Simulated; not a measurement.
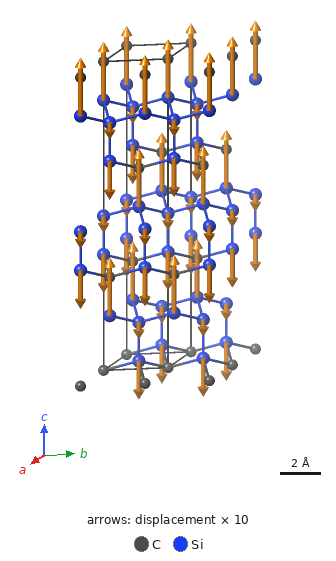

A relaxation of solid Si3C (a generated structure, set up in R3m). The starting structure is drawn; orange arrows show the displacements (the part carried along by the change of the cell is left out), 10 times their true length.

A ball-and-stick model of the conventional cell (3 times the calculation's cell), repeated 2 × 2 × 1 with one cell outlined, seen slightly off an axis. Lengths and directions refer to the drawn axes.

Method: DFT, PBE, plane waves, PAW. (plane-wave cutoff 420 eV; k-point mesh 8 × 8 × 8; occupations fermi dirac; smearing width 0.02 eV; no spin polarisation; cell and atoms relaxed; force threshold 0.005 eV/Å)

Question: Atoms of which element are displaced furthest, and by how much?

Answer: Silicon: up to 0.31 Å, against 0.01 Å for carbon.

Question: What did the optimiser do to the structure, and how much energy did it gain?

Answer: Over 8 accepted moves (12 points after the start) the energy falls by 521 meV per atom. The largest force component goes from 6.6 to 0.0035 eV/Å. Pressure: 33.60 GPa at the start and 0.00 GPa at the end. The line search rejected the trial steps at points 4, 6 of the run, counted from 0. At 2 points the geometry stayed and the basis and grid were re-selected for the new cell (energy shift of 2.6 meV per atom at most each time). The atom that moves furthest relative to the cell is a Si atom (0.31 Å along +c). Largest moves by element: Si 0.31 Å, C 0.01 Å. The volume changes by +11.0 %, with a = b 3.339 → 3.362 Å (+0.7 %), c 16.360 → 17.922 Å (+9.5 %). Among the contacts that change: Si–Si 2.045 → 2.354 Å, Si–Si 2.045 → 2.255 Å, C–Si 2.045 → 1.917 Å, C–Si 2.045 → 2.019 Å. Bond angles that change, for instance: Si–Si–Si 109.5° → 96.4°, Si–Si–Si 109.5° → 120.6°, C–Si–Si 109.5° → 120.6°. The space group stays R3m (No. 160).

Cost: the PBE relaxation behind this (4 atoms in its input) needed 51 s on 2 threads of AMD EPYC 7R43 (Zen 3), with a peak memory of 0.42 GiB. The command was `dft run input.yaml --threads 2 --pin off --max-ram 2211MiB --backend cpu --events-out ev --progress --plain --runs-dir out`. The host was shared, so the time is rough. The program was a development build.
